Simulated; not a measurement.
**CH6BBrFN: two geometries relaxed**

Are the two ends of the reaction (ligand exchange) separate minima, and which lies lower? Each is relaxed from a guess. Meant to form: B1–Br10, H11–F2; to break: B1–F2, H11–Br10. The start is a guess near the saddle point, from which both ends are pulled out.

Method: RKS B3LYP/def2-SVP.

## 1. The system as given

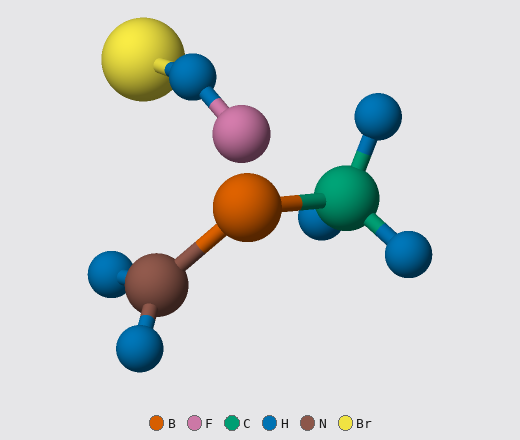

The starting structure, seen from a chosen angle (boron orange, fluorine pink, carbon teal, hydrogen blue, nitrogen brown, bromine yellow).

Structure file:

```xyz
11

B     0.0000    0.0000    0.0000
F     0.0000    0.0000    1.6700
C     1.3856    0.0000   -0.8000
H     1.7152   -1.0462   -0.9702
H     1.2491    0.5080   -1.7774
H     2.1552    0.5381   -0.2082
N    -1.3423    0.0000   -0.7750
H    -2.0112   -0.8164   -0.6764
H    -1.5914    0.8164   -1.4036
Br   -0.2927    2.2013    0.7379
H    -0.1405    1.0564    1.7044
```

## 2. A restrained relaxation towards end A

Springs on the bonds that form and break draw the guess towards this end; the thresholds are loose.

The input, input.yaml:

```yaml
crystal:
  periodic: [false, false, false]
  atoms:
    - { symbol: B, position_ang: [0.0, 0.0, 0.0] }
    - { symbol: F, position_ang: [0.0, 0.0, 1.67] }
    - { symbol: C, position_ang: [1.3856, 0.0, -0.8] }
    - { symbol: H, position_ang: [1.7152, -1.0462, -0.9702] }
    - { symbol: H, position_ang: [1.2491, 0.508, -1.7774] }
    - { symbol: H, position_ang: [2.1552, 0.5381, -0.2082] }
    - { symbol: "N", position_ang: [-1.3423, 0.0, -0.775] }
    - { symbol: H, position_ang: [-2.0112, -0.8164, -0.6764] }
    - { symbol: H, position_ang: [-1.5914, 0.8164, -1.4036] }
    - { symbol: Br, position_ang: [-0.2927, 2.2013, 0.7379] }
    - { symbol: H, position_ang: [-0.1405, 1.0564, 1.7044] }
basis:
  gaussian: { orbitals: def2-SVP }
hamiltonian:
  xc: b3lyp
relax:
  f_tol: 0.15
  max_steps: 25
  restrain:
    - { distance: [0, 9], at: 3.24, k: 30.0 }
    - { distance: [10, 1], at: 2.12, k: 30.0 }
    - { distance: [0, 1], at: 1.32, k: 30.0 }
    - { distance: [10, 9], at: 1.55, k: 30.0 }
output:
  orbitals: {}
```

Run with:

```bash
> dft run input.yaml --threads 4 --pin off --max-ram 5120MiB --backend cpu --events-out ev --progress --plain --runs-dir out
```

What it wrote:

```text
Warning: RAYON_NUM_THREADS=4 ignored (pool sized by the plan → 4); use --threads N
The last accepted step is kept in <dir> (removed where the run ends without a failure and the disk answers)
Engine: dft, aarch64-unknown-linux-gnu
Functional definition: B3LYP
  parameter a0 = 0.2
  parameter ax = 0.72
  parameter ac = 0.81
  exchange = (1 - a0 - ax)*slater_x + ax*b88_x + a0*exact_x
  correlation = (1 - ac)*vwn_rpa_c + ac*lyp_c
1297 factors; integrals over basis functions are off by at most 3.3e-4 eV
mean field evaluation 1: about -76042.6055 eV, gradient 6.7e1 eV
mean field evaluation 2: about -76030.6740 eV, gradient 9.4e1 eV
mean field evaluation 4: about -76051.9711 eV, gradient 4.3e0 eV
mean field evaluation 8: about -76052.0431 eV, gradient 1.9e-1 eV
mean field evaluation 16: about -76052.0432 eV, gradient 6.0e-5 eV
mean field -76052.04320641 eV, -2794.8610379090 hartree, gradient 6.0e-5 eV, S^2 0.000000; 0 other end points of the search recorded, 0 dependent functions left out
the calculation of the forces begins
reference -76052.04345708 eV, -2794.8610471210 hartree; 34, 34 occupied and 84, 84 virtual orbitals, 1297 factors
relax step   1: F+E_penalty+E_count = -76052.04320641 eV  Δ(F+E_penalty+E_count) = +0.000e0 eV  max|allowed force component| = 5.425e0 eV/Å  E_restraint = 30.67044440 eV  max|allowed force component, restraints' pulls added| = 3.674e1 eV/Å  Δτ_max = 0.0000 Å  (27 SCF iters, accepted)
  distance B 0 - Br 9 = 2.3401 Å
  distance H 10 - F 1 = 1.0663 Å
  distance B 0 - F 1 = 1.6700 Å
  distance H 10 - Br 9 = 1.5060 Å
these checks for a lower state are left out or cut short: starts, cluster_reference, orbital_swaps, neighbouring_geometries, increment
1297 factors; integrals over basis functions are off by at most 3.3e-4 eV
mean field -76053.18039428 eV, -2794.9028287926 hartree, gradient 7.6e-6 eV, S^2 0.000000; 0 other end points of the search recorded, 0 dependent functions left out
the calculation of the forces begins
reference -76053.18064783 eV, -2794.9028381104 hartree; 34, 34 occupied and 84, 84 virtual orbitals, 1297 factors
relax step   2: F+E_penalty+E_count = -76053.18039428 eV  Δ(F+E_penalty+E_count) = -1.137e0 eV  max|allowed force component| = 2.633e0 eV/Å  E_restraint = 15.64833703 eV  max|allowed force component, restraints' pulls added| = 2.530e1 eV/Å  Δτ_max = 0.1949 Å  (36 SCF iters, accepted)
  distance B 0 - Br 9 = 2.6490 Å
  distance H 10 - F 1 = 1.3354 Å
  distance B 0 - F 1 = 1.5999 Å
  distance H 10 - Br 9 = 1.5448 Å
these checks for a lower state are left out or cut short: starts, cluster_reference, orbital_swaps, neighbouring_geometries, increment
1297 factors; integrals over basis functions are off by at most 4.7e-4 eV
mean field evaluation 32: about -76053.9934 eV, gradient 7.0e-6 eV
mean field -76053.99342027 eV, -2794.9327069466 hartree, gradient 6.9e-6 eV, S^2 0.000000; 0 other end points of the search recorded, 0 dependent functions left out
the calculation of the forces begins
reference -76053.99367534 eV, -2794.9327163201 hartree; 34, 34 occupied and 84, 84 virtual orbitals, 1297 factors
relax step   3: F+E_penalty+E_count = -76053.99342027 eV  Δ(F+E_penalty+E_count) = -8.130e-1 eV  max|allowed force component| = 2.845e0 eV/Å  E_restraint = 5.39102773 eV  max|allowed force component, restraints' pulls added| = 1.444e1 eV/Å  Δτ_max = 0.1949 Å  (37 SCF iters, accepted)
  distance B 0 - Br 9 = 2.8867 Å
  distance H 10 - F 1 = 1.6648 Å
  distance B 0 - F 1 = 1.4810 Å
  distance H 10 - Br 9 = 1.5120 Å
these checks for a lower state are left out or cut short: starts, cluster_reference, orbital_swaps, neighbouring_geometries, increment
1297 factors; integrals over basis functions are off by at most 5.5e-4 eV
mean field -76054.60407996 eV, -2794.9551482763 hartree, gradient 1.6e-5 eV, S^2 0.000000; 0 other end points of the search recorded, 0 dependent functions left out
the calculation of the forces begins
reference -76054.60433706 eV, -2794.9551577244 hartree; 34, 34 occupied and 84, 84 virtual orbitals, 1297 factors
relax step   4: F+E_penalty+E_count = -76054.60407996 eV  Δ(F+E_penalty+E_count) = -6.107e-1 eV  max|allowed force component| = 2.843e0 eV/Å  E_restraint = 0.71103348 eV  max|allowed force component, restraints' pulls added| = 5.387e0 eV/Å  Δτ_max = 0.1976 Å  (29 SCF iters, accepted)
  distance B 0 - Br 9 = 3.0840 Å
  distance H 10 - F 1 = 1.9848 Å
  distance B 0 - F 1 = 1.3611 Å
  distance H 10 - Br 9 = 1.4942 Å
these checks for a lower state are left out or cut short: starts, cluster_reference, orbital_swaps, neighbouring_geometries, increment
1297 factors; integrals over basis functions are off by at most 5.4e-4 eV
mean field -76055.19563655 eV, -2794.9768875800 hartree, gradient 1.7e-5 eV, S^2 0.000000; 0 other end points of the search recorded, 0 dependent functions left out
the calculation of the forces begins
reference -76055.19589673 eV, -2794.9768971415 hartree; 34, 34 occupied and 84, 84 virtual orbitals, 1297 factors
relax step   5: F+E_penalty+E_count = -76055.19563655 eV  Δ(F+E_penalty+E_count) = -5.916e-1 eV  max|allowed force component| = 1.615e0 eV/Å  E_restraint = 0.06518696 eV  max|allowed force component, restraints' pulls added| = 1.457e0 eV/Å  Δτ_max = 0.1940 Å  (28 SCF iters, accepted)
  distance B 0 - Br 9 = 3.2046 Å
  distance H 10 - F 1 = 2.1532 Å
  distance B 0 - F 1 = 1.3375 Å
  distance H 10 - Br 9 = 1.5089 Å
these checks for a lower state are left out or cut short: starts, cluster_reference, orbital_swaps, neighbouring_geometries, increment
1297 factors; integrals over basis functions are off by at most 5.4e-4 eV
mean field -76055.45427398 eV, -2794.9863923304 hartree, gradient 1.1e-5 eV, S^2 0.000000; 0 other end points of the search recorded, 0 dependent functions left out
the calculation of the forces begins
reference -76055.45453301 eV, -2794.9864018494 hartree; 34, 34 occupied and 84, 84 virtual orbitals, 1297 factors
relax step   6: F+E_penalty+E_count = -76055.45427398 eV  Δ(F+E_penalty+E_count) = -2.586e-1 eV  max|allowed force component| = 1.332e0 eV/Å  E_restraint = 0.04900593 eV  max|allowed force component, restraints' pulls added| = 8.102e-1 eV/Å  Δτ_max = 0.1949 Å  (28 SCF iters, accepted)
  distance B 0 - Br 9 = 3.2367 Å
  distance H 10 - F 1 = 2.1452 Å
  distance B 0 - F 1 = 1.3423 Å
  distance H 10 - Br 9 = 1.5039 Å
these checks for a lower state are left out or cut short: starts, cluster_reference, orbital_swaps, neighbouring_geometries, increment
1297 factors; integrals over basis functions are off by at most 5.3e-4 eV
mean field -76055.59532236 eV, -2794.9915757626 hartree, gradient 2.5e-5 eV, S^2 0.000000; 0 other end points of the search recorded, 0 dependent functions left out
the calculation of the forces begins
reference -76055.59557945 eV, -2794.9915852105 hartree; 34, 34 occupied and 84, 84 virtual orbitals, 1297 factors
relax step   7: F+E_penalty+E_count = -76055.59532236 eV  Δ(F+E_penalty+E_count) = -1.410e-1 eV  max|allowed force component| = 1.351e0 eV/Å  E_restraint = 0.04280385 eV  max|allowed force component, restraints' pulls added| = 5.801e-1 eV/Å  Δτ_max = 0.2000 Å  (27 SCF iters, accepted)
  distance B 0 - Br 9 = 3.2436 Å
  distance H 10 - F 1 = 2.1307 Å
  distance B 0 - F 1 = 1.3422 Å
  distance H 10 - Br 9 = 1.5027 Å
these checks for a lower state are left out or cut short: starts, cluster_reference, orbital_swaps, neighbouring_geometries, increment
1297 factors; integrals over basis functions are off by at most 5.2e-4 eV
mean field evaluation 64: about -76055.6594 eV, gradient 2.1e-1 eV
mean field -76055.65963574 eV, -2794.9939392357 hartree, gradient 1.1e-5 eV, S^2 0.000000; 0 other end points of the search recorded, 0 dependent functions left out
the calculation of the forces begins
reference -76055.65989115 eV, -2794.9939486218 hartree; 34, 34 occupied and 84, 84 virtual orbitals, 1297 factors
relax step   8: F+E_penalty+E_count = -76055.65963574 eV  Δ(F+E_penalty+E_count) = -6.431e-2 eV  max|allowed force component| = 1.318e0 eV/Å  E_restraint = 0.04899847 eV  max|allowed force component, restraints' pulls added| = 1.613e-1 eV/Å  Δτ_max = 0.2000 Å  (28 SCF iters, accepted)
  distance B 0 - Br 9 = 3.2523 Å
  distance H 10 - F 1 = 2.1214 Å
  distance B 0 - F 1 = 1.3449 Å
  distance H 10 - Br 9 = 1.5001 Å
these checks for a lower state are left out or cut short: starts, cluster_reference, orbital_swaps, neighbouring_geometries, increment
1297 factors; integrals over basis functions are off by at most 5.0e-4 eV
mean field -76055.67163242 eV, -2794.9943801055 hartree, gradient 7.3e-6 eV, S^2 0.000000; 0 other end points of the search recorded, 0 dependent functions left out
the calculation of the forces begins
reference -76055.67188824 eV, -2794.9943895069 hartree; 34, 34 occupied and 84, 84 virtual orbitals, 1297 factors
relax step   9: F+E_penalty+E_count = -76055.67163242 eV  Δ(F+E_penalty+E_count) = -1.200e-2 eV  max|allowed force component| = 1.276e0 eV/Å  E_restraint = 0.04921603 eV  max|allowed force component, restraints' pulls added| = 1.086e-1 eV/Å  Δτ_max = 0.0929 Å  (30 SCF iters, accepted)
  distance B 0 - Br 9 = 3.2517 Å
  distance H 10 - F 1 = 2.1187 Å
  distance B 0 - F 1 = 1.3443 Å
  distance H 10 - Br 9 = 1.4995 Å
1297 factors; integrals over basis functions are off by at most 5.0e-4 eV
mean field -76055.67163242 eV, -2794.9943801055 hartree, gradient 7.3e-6 eV, S^2 0.000000; 1 other end points of the search recorded, 0 dependent functions left out
the calculation of the forces begins
reference -76055.67188824 eV, -2794.9943895069 hartree; 34, 34 occupied and 84, 84 virtual orbitals, 1297 factors
Total energy: -76055.67188824 eV, -2794.9943895069 hartree
Atom 0 at    -0.058164    -0.191255    -0.126699 Å, force     0.003156    -0.155630    -0.896165 eV/Å
Atom 1 at    -0.095797    -0.540396     1.170962 Å, force     0.000589    -0.144282     0.803644 eV/Å
Atom 2 at     1.342840     0.026487    -0.810110 Å, force    -0.073128    -0.007976    -0.079823 eV/Å
Atom 3 at     1.820348    -0.961402    -0.941907 Å, force     0.043792     0.000802     0.016587 eV/Å
Atom 4 at     1.269380     0.490003    -1.806697 Å, force     0.032205     0.017257     0.024235 eV/Å
Atom 5 at     2.019898     0.631873    -0.188257 Å, force    -0.006626     0.010000     0.000326 eV/Å
Atom 6 at    -1.286227    -0.162013    -0.797883 Å, force     0.108588    -0.027242     0.064543 eV/Å
Atom 7 at    -2.156794    -0.376263    -0.328609 Å, force    -0.089501     0.026752     0.014089 eV/Å
Atom 8 at    -1.386904     0.115829    -1.762883 Å, force    -0.009050     0.013085    -0.087534 eV/Å
Atom 9 at    -0.211041     2.774648     1.197649 Å, force     0.071026    -1.008376     0.842315 eV/Å
Atom 10 at    -0.130540     1.450091     1.895933 Å, force    -0.081052     1.275608    -0.702217 eV/Å
Dipole moment:    -0.246345    -0.126938    -0.297865 e Å
```

It took 19 s on 4 threads of Arm Neoverse V2, shared host; peak memory 0.31 GiB.

The steps of the relaxation:

```
step  energy from step 1 (eV)  largest force component (eV/Å)
   1                   0.0000                          5.4248
   2                  -1.1372                          2.6333
   3                  -1.9502                          2.8446
   4                  -2.5609                          2.8425
   5                  -3.1524                          1.6154
   6                  -3.4111                          1.3320
   7                  -3.5521                          1.3506
   8                  -3.6164                          1.3183
   9                  -3.6284                          1.2756
```

Step 1 is the start. Energies and forces in the table leave out the springs, which the log lists apart; the run stops on the force with the springs' pull added.

After: Bond lengths: B1–F2 1.344 Å, B1–C3 1.574 Å, C3–H4 1.105 Å, C3–H5 1.102 Å, C3–H6 1.101 Å, B1–N7 1.400 Å, N7–H8 1.012 Å, N7–H9 1.009 Å, Br10–H11 1.500 Å. Angles: F2–B1–C3 118.7°, F2–B1–N7 116.3°, C3–B1–N7 124.7°, B1–C3–H4 108.2°, B1–C3–H5 113.1°, B1–C3–H6 112.2°, H4–C3–H5 107.3°, H4–C3–H6 107.1°, H5–C3–H6 108.7°, B1–N7–H8 121.9°, B1–N7–H9 123.5°, H8–N7–H9 114.6°.

Pairs that crossed the distance rule for bonds on the way: moved apart B1–Br10.

(Part 1 of 4 ends here.)
